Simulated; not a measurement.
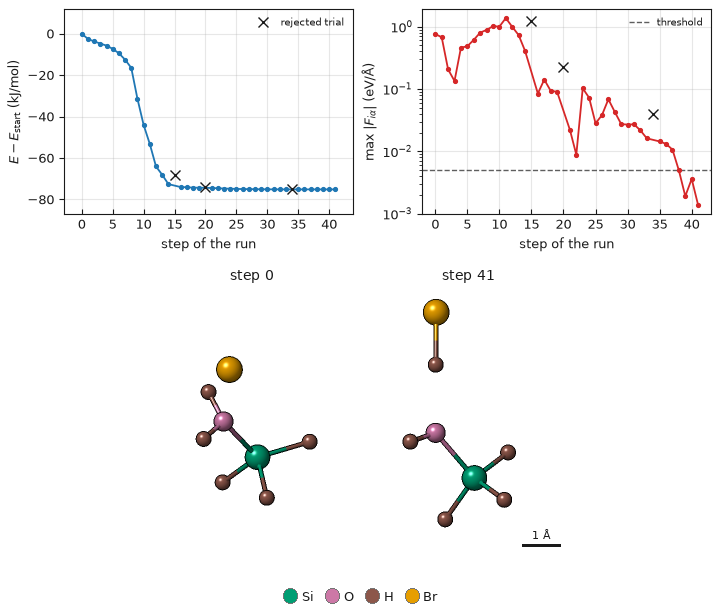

First and last geometry of a relaxation of SiH5OBr (started from a transition state, displaced along its imaginary mode), with the history of the run. A ball-and-stick model, seen from a free direction.

The calculation used RKS PBE0-D4/def2-TZVP.

The input:
```yaml
crystal:
  periodic: [false, false, false]
  atoms:
    - {symbol: Si, position_ang: [-0.250348, -0.238493, -0.690628]}
    - {symbol: O, position_ang: [0.288281, -0.261190, 1.100594]}
    - {symbol: H, position_ang: [-0.846469, -1.607447, -0.428926]}
    - {symbol: H, position_ang: [0.743154, -0.506200, -1.761924]}
    - {symbol: H, position_ang: [-1.450418, 0.643554, -0.959992]}
    - {symbol: H, position_ang: [0.655247, 0.644315, 1.252430]}
    - {symbol: Br, position_ang: [1.117686, 2.006576, -0.305844]}
    - {symbol: H, position_ang: [-0.257233, -0.681215, 1.794191]}
basis:
  gaussian: {orbitals: def2-TZVP}
hamiltonian: {xc: pbe0, dispersion: d4}
relax: {f_tol: 0.005, max_steps: 200}
```

Run as
```bash
dft run in.yaml --threads 4 --pin off --events-out ev --progress --plain --max-ram 9574MiB
```

> Did the run converge, and what did it change?

It converged. Br7 moves most after the best rigid fit: 1.80 Å. By element the largest moves are Br 1.80 Å, H 1.15 Å, O 0.64 Å, Si 0.60 Å. Some distances before and after: Si1–Br7 2.657 → 4.497 Å, O2–H6 0.989 → 1.869 Å, H6–Br7 2.121 → 1.441 Å, O2–Br7 2.794 → 3.310 Å. New bonds form: H6–Br7 (2.12 → 1.44 Å). Bonds break: O2–H6 (0.99 → 1.87 Å). Among the angles between lasting bonds that change: O2–Si1–H3 86.4° → 110.7°, O2–Si1–H4 119.7° → 105.1°, H4–Si1–H5 120.5° → 110.8°. The energy falls by 75.1 kJ/mol in 38 accepted moves (41 points after the start). The largest force component goes from 0.76 to 0.0014 eV/Å. The line search rejected the trial steps at points 15, 20, 34 of the run, counted from 0. The run took 79 s on 4 threads of Arm Neoverse V1 (shared host).

```csv
step,"E − E(0), kJ/mol","largest force component, eV/Å",note
0,0.00,0.7613,
1,-2.57,0.6758,
2,-3.74,0.2057,
3,-4.77,0.1344,
4,-5.77,0.4598,
5,-7.32,0.4850,
6,-9.45,0.6137,
7,-12.54,0.8019,
8,-16.49,0.8861,
9,-31.42,1.0186,
10,-44.05,1.0018,
12,-64.07,0.9946,
13,-68.08,0.7324,
15,-67.98,1.2243,rejected
17,-74.10,0.1415,
18,-74.30,0.0934,
20,-74.21,0.2251,rejected
21,-74.46,0.0221,
23,-74.73,0.1025,
25,-74.90,0.0281,
26,-74.98,0.0380,
28,-75.05,0.0429,
30,-75.11,0.0268,
31,-75.12,0.0272,
33,-75.13,0.0162,
34,-75.13,0.0397,rejected
36,-75.14,0.0132,
38,-75.15,0.0049,
39,-75.15,0.0019,
41,-75.15,0.0014,
```
